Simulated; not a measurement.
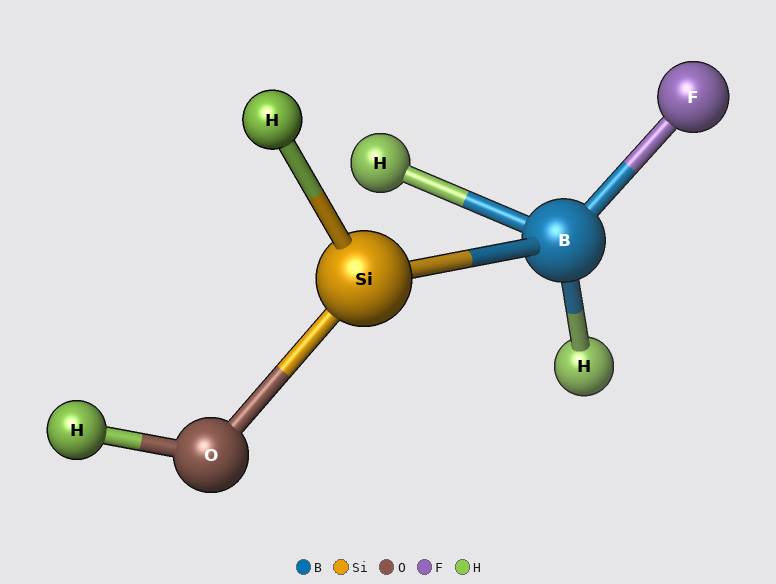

Computed geometry: PBE0-D4/def2-TZVP optimisation. No frequency run is at hand to confirm it as a minimum. Level of theory: RKS PBE0-D4/def2-TZVP.

Q: Estimate the dipole moment.

A: 3.64 D.

Q: Give the dispersion correction at this level.

A: −10.2 kJ/mol.

Run time: the PBE0-D4/def2-TZVP run behind this (8 atoms in its input) took 33 s of wall time on 2 threads of Arm Neoverse V1. The host was shared with other jobs. The program was a development build.
